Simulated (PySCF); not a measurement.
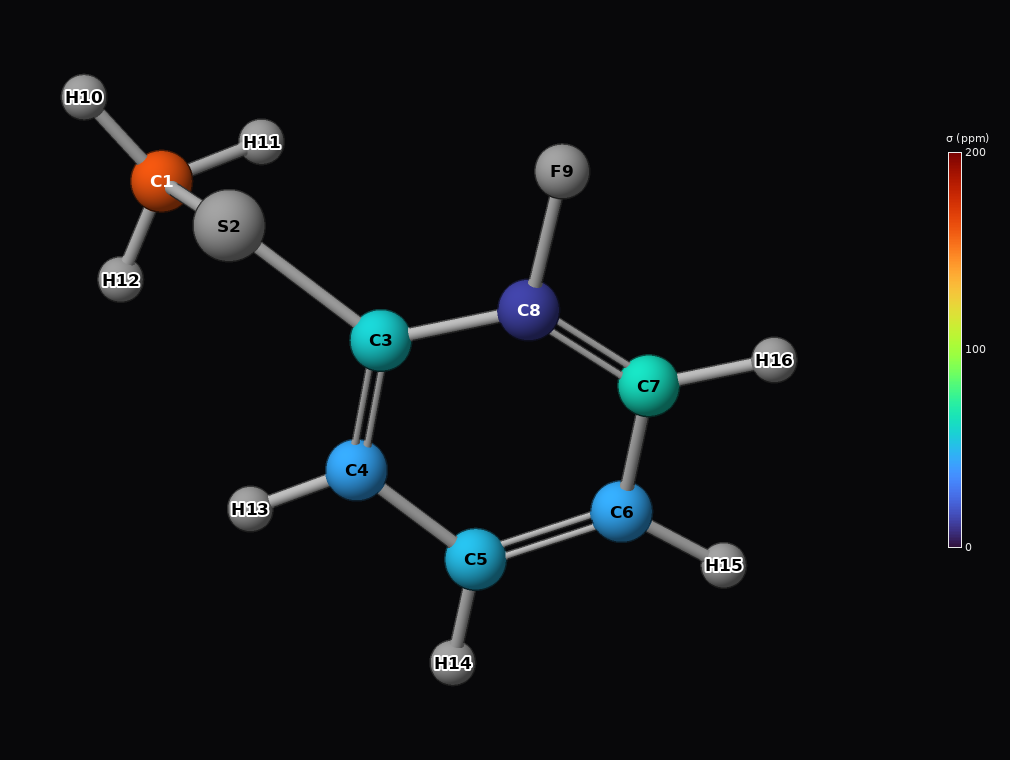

Atoms are coloured by their isotropic NMR shieldings (C only, the others grey). Geometry: a frame of a GFN2-xTB molecular-dynamics simulation, not a minimum. Level of theory: GIAO PBE0/pcSseg-1 NMR shielding, non-relativistic, gas phase (PySCF 2.14.0).

Give the isotropic NMR shieldings of the C atoms atom by atom.

```json
{"atom": "C1", "σ (ppm)": "161.6"}
{"atom": "C3", "σ (ppm)": "58.0"}
{"atom": "C4", "σ (ppm)": "44.2"}
{"atom": "C5", "σ (ppm)": "51.0"}
{"atom": "C6", "σ (ppm)": "45.1"}
{"atom": "C7", "σ (ppm)": "63.7"}
{"atom": "C8", "σ (ppm)": "14.0"}
```

Time and hardware: the PBE0/pcSseg-1 NMR shielding run behind this (16 atoms in its input) took 34 s of wall time on one thread (processor not recorded).
